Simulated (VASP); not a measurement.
# SiO2 (Cristobalite): structure and properties in VASP, part 2 of 7

What structure does SiO2 (Cristobalite) take at this level, and what are its properties? The start is a cell from a database of measured crystal structures.

VASP 6.6.1; PBE; plane waves and PAW (Si, O).

So far: Starting point; Full relaxation (PBE).

The database entry behind the starting cell lists a temperature of 340 K, so it need not match the best structure at ambient conditions.

## Step 2: Full relaxation (PBE) (continued)

Relaxation path (22 of 34):

| step | energy less that of the first step (eV) | largest force (eV/Å) | pressure (GPa) | volume (Å³) |
| --- | --- | --- | --- | --- |
| 1 | 0.0000 | 0.4018 | 6.39 | 172.82 |
| 3 | -0.1242 | 0.1384 | 0.12 | 178.62 |
| 4 | -0.1242 | 0.1326 | 0.23 | 178.51 |
| 6 | -0.1261 | 0.0385 | 0.07 | 178.72 |
| 7 | -0.1266 | 0.0358 | 0.00 | 178.88 |
| 9 | -0.1277 | 0.0351 | -0.05 | 179.32 |
| 10 | -0.1279 | 0.0299 | 0.10 | 179.26 |
| 12 | -0.1283 | 0.0391 | 0.16 | 179.35 |
| 14 | -0.1293 | 0.1373 | 0.26 | 180.25 |
| 15 | -0.1295 | 0.1083 | 0.23 | 179.99 |
| 17 | -0.1300 | 0.0890 | 0.20 | 180.17 |
| 18 | -0.1307 | 0.0641 | 0.16 | 180.45 |
| 20 | -0.1315 | 0.0409 | 0.02 | 181.24 |
| 21 | -0.1316 | 0.0403 | 0.01 | 181.30 |
| 23 | -0.1328 | 0.0393 | -0.05 | 181.84 |
| 25 | -0.1335 | 0.0918 | -0.36 | 184.00 |
| 26 | -0.1340 | 0.0662 | -0.25 | 183.18 |
| 28 | -0.1345 | 0.0276 | -0.11 | 183.33 |
| 29 | -0.1345 | 0.0534 | 0.01 | 183.49 |
| 31 | -0.1347 | 0.0208 | -0.01 | 183.40 |
| 32 | -0.1348 | 0.0232 | 0.09 | 183.39 |
| 34 | -0.1350 | 0.0094 | 0.05 | 183.62 |

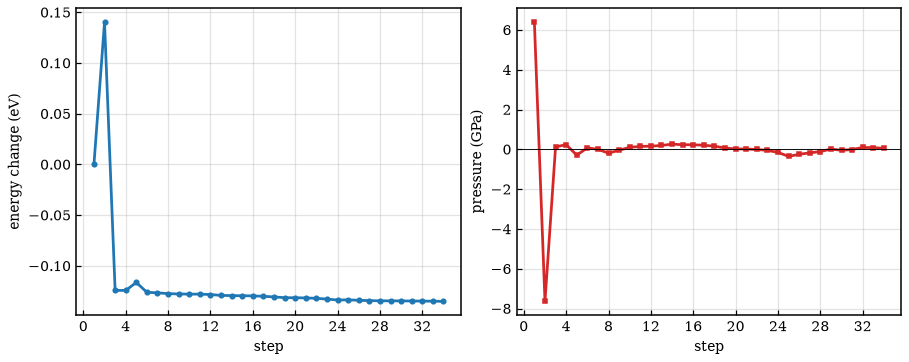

Energy and pressure along the relaxation.

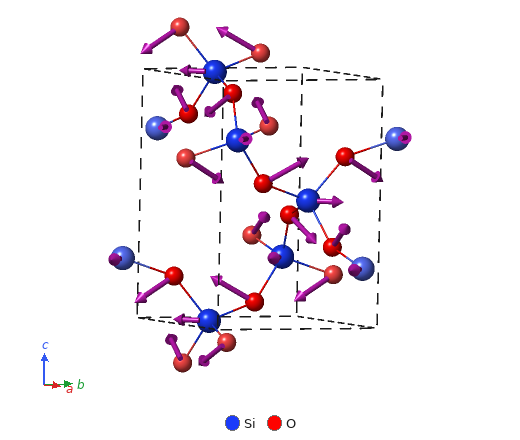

Displacements in the relaxation, exaggerated, measured against the changing cell; the longest in the cell stands for 0.06 Å. Some periodic images of atoms are drawn too.

| conventional cell, symmetrised | before | after | change |
| --- | --- | --- | --- |
| a (Å) | 4.982 | 5.087 | +2.1 % |
| b (Å) | 4.982 | 5.087 | +2.1 % |
| c (Å) | 6.963 | 7.095 | +1.9 % |
| volume (Å³/atom) | 14.40 | 15.30 | +6.2 % |

The atoms that moved most (Å, as changes of fractional coordinates times the final cell):

| atom | dx | dy | dz | length |
| --- | --- | --- | --- | --- |
| O5 | 0.008 | -0.053 | -0.029 | 0.061 |
| O12 | -0.053 | 0.008 | 0.029 | 0.061 |
| O11 | -0.008 | -0.053 | 0.029 | 0.061 |
| O9 | 0.008 | 0.053 | 0.029 | 0.061 |
| O6 | 0.053 | 0.008 | -0.029 | 0.061 |
| O10 | 0.053 | -0.008 | 0.029 | 0.061 |
| O7 | -0.008 | 0.053 | -0.029 | 0.061 |
| O8 | -0.053 | -0.008 | -0.029 | 0.061 |

The relaxed structure:

```xyz
12
Lattice="5.0873 0.0000 0.0000 0.0000 5.0873 0.0000 0.0000 0.0000 7.0951" Properties=species:S:1:pos:R:3 pbc="T T T"
Si    1.4953    1.4953    0.0000
Si    1.0484    4.0389    1.7738
Si    3.5920    3.5920    3.5475
Si    4.0389    1.0484    5.3213
O     1.2285    0.4736    1.2348
O     2.0700    3.7721    3.0085
O     3.8588    4.6136    4.7823
O     3.0173    1.3151    6.5561
O     3.7721    2.0700    4.0865
O     4.6136    3.8588    2.3128
O     1.3151    3.0173    0.5390
O     0.4736    1.2285    5.8603
```

Numbers from this step:

| Property | Result |
| --- | --- |
| electrons | 64 |
| bands | 44 |
| irreducible k-points | 18 |
| symmetry operations | 8 |
| free energy (TOTEN) | -94.9279 eV |
| Fermi energy | -0.0399 eV |
| pressure | 0.04913 GPa |
| metallic | no |
| valence top at k | 0, 0, 0 |
| conduction bottom at k | 0, 0, 0 |
| least direct gap at k | 0, 0, 0 |
| SCF cycles over all ionic steps | 205 |
| gap on the k-mesh | 5.507 eV |
| least direct gap on the k-mesh | 5.507 eV |

It ends with a largest force of 0.009 eV/Å and a pressure of 0.05 GPa. The volume lies +6.2 % from that of the database's start.

## Step 3: Second relaxation

The basis stayed that of the start cell while the cell moved. A rerun from the cell reached resets it; the error of the finite cutoff stays. The mesh changes with the cell too.

The input, INCAR:

```
SYSTEM = SiO2
PREC = Accurate
ENCUT = 520
EDIFF = 1E-06
NELM = 100
ISMEAR = 0
SIGMA = 0.05
LREAL = .FALSE.
ALGO = Normal
GGA = PE
NBANDS = 44
LORBIT = 11
LWAVE = .FALSE.
LCHARG = .FALSE.
KPAR = 8
IBRION = 2
NSW = 60
ISIF = 3
EDIFFG = -0.01
```

The input, POSCAR:

```
SiO2
1.0
    5.0872754644      0.0000000000      0.0000000000
    0.0000000000      5.0872754644      0.0000000000
    0.0000000000      0.0000000000      7.0950710064
Si O
4 8
Direct
    0.2939262699      0.2939262699      0.0000000000
    0.2060737301      0.7939262699      0.2500000000
    0.7060737301      0.7060737301      0.5000000000
    0.7939262699      0.2060737301      0.7500000000
    0.2414832675      0.0931000943      0.1740326250
    0.4068999057      0.7414832675      0.4240326250
    0.7585167325      0.9068999057      0.6740326250
    0.5931000943      0.2585167325      0.9240326250
    0.7414832675      0.4068999057      0.5759673750
    0.9068999057      0.7585167325      0.3259673750
    0.2585167325      0.5931000943      0.0759673750
    0.0931000943      0.2414832675      0.8259673750
```

The input, KPOINTS:

```
Automatic mesh
0
Gamma
5 5 3
0 0 0
```

The projector-augmented-wave data sets are Si and O (PBE family, release 64).

Launch:

```console
mpirun -np 8 vasp_std
```

The log of the run:

```text
[banner, memory and clock lines left out]
running    8 mpi-ranks, on    1 nodes
 distrk:  each k-point on    1 cores,    8 groups
 distr:  one band on    1 cores,    1 groups

 POSCAR found type information on POSCAR SiO
 POSCAR found :  2 types and      12 ions
 [... a notice as in an earlier step ...]

 LDA part: xc-table for (Slater+PW92), standard interpolation
 POSCAR, INCAR and KPOINTS ok, starting setup
 FFT: planning ... GRIDC
 FFT: planning ... GRID_SOFT
 FFT: planning ... GRID
 WAVECAR not read
 entering main loop
       N       E                     dE             d eps       ncg     rms          rms(c)
DAV:   1     0.420317285871E+03    0.42032E+03   -0.32559E+04  1064   0.131E+03
DAV:   2    -0.740314150847E+02   -0.49435E+03   -0.47854E+03  1352   0.314E+02
DAV:   3    -0.107397129644E+03   -0.33366E+02   -0.33202E+02  1296   0.867E+01
DAV:   4    -0.107853524968E+03   -0.45640E+00   -0.45548E+00  1328   0.111E+01
DAV:   5    -0.107861981060E+03   -0.84561E-02   -0.84479E-02  1280   0.148E+00    0.289E+01
DAV:   6    -0.949149470461E+02    0.12947E+02   -0.50534E+01  1236   0.324E+01    0.135E+01
DAV:   7    -0.949399483041E+02   -0.25001E-01   -0.14581E+00  1256   0.501E+00    0.498E+00
DAV:   8    -0.949284284989E+02    0.11520E-01   -0.69169E-02  1304   0.163E+00    0.196E+00
DAV:   9    -0.949390291868E+02   -0.10601E-01   -0.40983E-02  1208   0.120E+00    0.372E-01
DAV:  10    -0.949416647659E+02   -0.26356E-02   -0.47144E-03  1152   0.321E-01    0.125E-01
DAV:  11    -0.949415727782E+02    0.91988E-04   -0.13916E-03  1264   0.190E-01    0.213E-02
DAV:  12    -0.949415834444E+02   -0.10666E-04   -0.34220E-05  1224   0.304E-02    0.198E-02
DAV:  13    -0.949415874060E+02   -0.39616E-05   -0.97476E-06  1072   0.157E-02    0.375E-03
DAV:  14    -0.949415880774E+02   -0.67144E-06   -0.36396E-07   912   0.367E-03
   1 F= -.94941588E+02 E0= -.94941588E+02  d E =-.949416E+02
 curvature:   0.00 expect dE= 0.000E+00 dE for cont linesearch  0.000E+00
 trial: gam= 0.00000 g(F)=  0.348E-04 g(S)=  0.139E-03 ort = 0.000E+00 (trialstep = 0.100E+01)
 search vector abs. value=  0.174E-03
 bond charge predicted
       N       E                     dE             d eps       ncg     rms          rms(c)
DAV:   1    -0.949421376609E+02   -0.55025E-03   -0.21724E-02  1212   0.835E-01    0.181E-01
DAV:   2    -0.949416351651E+02    0.50250E-03   -0.16275E-03  1248   0.206E-01    0.401E-02
DAV:   3    -0.949416200341E+02    0.15131E-04   -0.10506E-04  1208   0.464E-02    0.194E-02
DAV:   4    -0.949416152171E+02    0.48170E-05   -0.72931E-06  1280   0.142E-02    0.997E-03
DAV:   5    -0.949416130084E+02    0.22087E-05   -0.19639E-06   872   0.728E-03    0.192E-03
DAV:   6    -0.949416127007E+02    0.30771E-06   -0.31911E-07   660   0.314E-03
   2 F= -.94941613E+02 E0= -.94941613E+02  d E =-.246233E-04
[...]
3 F= -.94941637E+02 E0= -.94941637E+02  d E =-.492137E-04
 curvature:  -0.30 expect dE=-0.189E-04 dE for cont linesearch -0.376E-08
 trial: gam= 0.35220 g(F)=  0.488E-04 g(S)=  0.138E-04 ort = 0.147E-05 (trialstep = 0.915E+00)
 search vector abs. value=  0.852E-04
 bond charge predicted
       N       E                     dE             d eps       ncg     rms          rms(c)
DAV:   1    -0.949416667384E+02   -0.28877E-04   -0.17372E-02  1072   0.712E-01    0.325E-02
DAV:   2    -0.949416880472E+02   -0.21309E-04   -0.33566E-04  1320   0.937E-02    0.160E-02
DAV:   3    -0.949416835083E+02    0.45389E-05   -0.52352E-06  1312   0.147E-02    0.847E-03
DAV:   4    -0.949416820882E+02    0.14201E-05   -0.44519E-06  1184   0.131E-02    0.129E-03
DAV:   5    -0.949416821247E+02   -0.36468E-07   -0.75362E-07   660   0.473E-03
   4 F= -.94941682E+02 E0= -.94941682E+02  d E =-.448335E-04
 trial-energy change:   -0.000045  1 .order   -0.000043   -0.000058   -0.000029
 step:   1.8514(harm=  1.8514)  dis= 0.00086  next Energy=   -94.941696 (dE=-0.584E-04)
 reached required accuracy - stopping structural energy minimisation
```

The job ended after 41 s (8 MPI ranks of AMD EPYC 7R43, shared host; peak memory 2.6 GiB; 5.3 min of CPU time).

From OUTCAR (step 3):

```text
  LATTYP: Found a simple tetragonal cell.
 ALAT       =     5.0872754644
 C/A-ratio  =     1.3946701051

 Found     12 irreducible k-points:

   k-points           NKPTS =     12   k-points in BZ     NKDIM =     12   number of bands    NBANDS=     44

   ENCUT  =  520.0 eV  38.22 Ry    6.18 a.u.   9.46  9.46 13.19*2*pi/ulx,y,z

   NELECT =      64.0000    total number of electrons

 E-fermi :  -0.0477

 k-point     1 :       0.0000    0.0000    0.0000
  band No.  band energies     occupation
    ...
     28      -1.4397      2.00000
     29      -0.9675      2.00000
     30      -0.5472      2.00000
     31      -0.5472      2.00000
     32      -0.3013      2.00000
     33       5.2027      0.00000
     34       8.3492      0.00000
     35       8.3492      0.00000
     36       8.5670      0.00000
     37       8.5670      0.00000
    ...

 k-point     2 :       0.2000    0.0000    0.0000
  band No.  band energies     occupation
    ...
     28      -1.4435      2.00000
     29      -1.0134      2.00000
     30      -0.6894      2.00000
     31      -0.5838      2.00000
     32      -0.4223      2.00000
     33       5.6025      0.00000
     34       8.4437      0.00000
     35       8.4586      0.00000
     36       8.5694      0.00000
     37       8.6765      0.00000
    ...

  Total       -0.0433650     -0.0433650      0.0322142      0.0000000      0.0000000      0.0000000
  in kB       -0.3780799     -0.3780799      0.2808609      0.0000000      0.0000000      0.0000000
  external PRESSURE =      -0.1584330 kB  Pullay stress =       0.0000000 kB

  energy-cutoff  :      520.00
  volume of cell :      183.77
      direct lattice vectors                 reciprocal lattice vectors
     5.087879790 -0.000000000 -0.000000000     0.196545524  0.000000000  0.000000000
     0.000000000  5.087879790  0.000000000     0.000000000  0.196545524  0.000000000
    -0.000000000  0.000000000  7.098923950     0.000000000  0.000000000  0.140866420

 POSITION                                       TOTAL-FORCE (eV/Angst)
 -----------------------------------------------------------------------------------
      1.49541      1.49541     -0.00000         0.003825      0.003825     -0.000000
      1.04853      4.03935      1.77473        -0.003825      0.003825     -0.000000
      3.59247      3.59247      3.54946        -0.003825     -0.003825     -0.000000
      4.03935      1.04853      5.32419         0.003825     -0.003825     -0.000000
      1.22796      0.47373      1.23497        -0.004185     -0.006518     -0.002329
      2.07021      3.77190      3.00970         0.006518     -0.004185     -0.002329
      3.85992      4.61415      4.78444         0.004185      0.006518     -0.002329
      3.01767      1.31598      6.55917        -0.006518      0.004185     -0.002329
      3.77190      2.07021      4.08922        -0.004185      0.006518      0.002329
      4.61415      3.85992      2.31449         0.006518      0.004185      0.002329
      1.31598      3.01767      0.53976         0.004185     -0.006518      0.002329
      0.47373      1.22796      5.86395        -0.006518     -0.004185      0.002329
 -----------------------------------------------------------------------------------
    total drift:                                0.000000     -0.000000      0.000000

  FREE ENERGIE OF THE ION-ELECTRON SYSTEM (eV)
  ---------------------------------------------------
  free  energy   TOTEN  =       -94.9416821247 eV

  energy  without entropy=      -94.9416821247  energy(sigma->0) =      -94.94168212

 total charge
# of ion       s       p       d       tot
------------------------------------------
    1        0.635   0.978   0.000   1.613
    2        0.635   0.978   0.000   1.613
    3        0.635   0.978   0.000   1.613
    4        0.635   0.978   0.000   1.613
    5        1.546   3.692   0.000   5.238
    6        1.546   3.692   0.000   5.238
    7        1.546   3.692   0.000   5.238
    8        1.546   3.692   0.000   5.238
    9        1.546   3.692   0.000   5.238
   10        1.546   3.692   0.000   5.238
   11        1.546   3.692   0.000   5.238
   12        1.546   3.692   0.000   5.238
--------------------------------------------------
tot         14.911  33.444   0.000  48.355

[... 4 parts as in an earlier step ...]

[... 7 further parts left out ...]
```

CONTCAR:

```
SiO2
   1.00000000000000
     5.0878797898122636   -0.0000000000000000   -0.0000000000000000
     0.0000000000000000    5.0878797898122636    0.0000000000000000
    -0.0000000000000000    0.0000000000000000    7.0989239503274622
  Si              O
     4     8
Direct
     0.2939156551893921    0.2939156551893921    0.0000000000000000
     0.2060843448106079    0.7939156551893922    0.2500000000000000
     0.7060843448106078    0.7060843448106078    0.5000000000000000
     0.7939156551893922    0.2060843448106079    0.7500000000000000
     0.2413494516810847    0.0931097109645730    0.1739663311747869
     0.4068902890354270    0.7413494516810847    0.4239663311747869
     0.7586505483189153    0.9068902890354270    0.6739663311747869
     0.5931097109645730    0.2586505483189153    0.9239663311747869
     0.7413494516810847    0.4068902890354270    0.5760336688252131
     0.9068902890354270    0.7586505483189153    0.3260336688252131
     0.2586505483189153    0.5931097109645730    0.0760336688252131
     0.0931097109645730    0.2413494516810847    0.8260336688252131
```

Little changed from the start: no atom moved by 0.005 Å and no cell edge by 0.1 %.

A gap read on the k-mesh alone can miss the band edges.

Numbers from this step:

```
irreducible k-points            : 12
free energy (TOTEN)             : -94.9417 eV
Fermi energy                    : -0.0477 eV
pressure                        : -0.01584 GPa
SCF cycles over all ionic steps : 29
gap on the k-mesh               : 5.504 eV
least direct gap on the k-mesh  : 5.504 eV
```

It ends with a largest force of 0.008 eV/Å and a pressure of -0.02 GPa. The volume moved by only 0.08 %, so the volume is settled.

(Part 2 of 7 ends here.)

[Lines on the potential files, build, host, timing and source positions are cut from VASP's logs without a mark.]

[Logs are printed without paths, hosts, clocks, repeated set-up lines and the standing remarks that a program may print on its own settings, such as how far it seeks lower states.]

[Hosts, paths, dates, database ids (printed as entryN), source tags and the programs' standing remarks are cut or masked in the printed files.]

[A measured line is paired with the nearest computed mode of its activity, which favours agreement.]

[In band tables of VASP the shares of atoms and orbitals are scaled to a sum of 1 inside the atoms' spheres.]
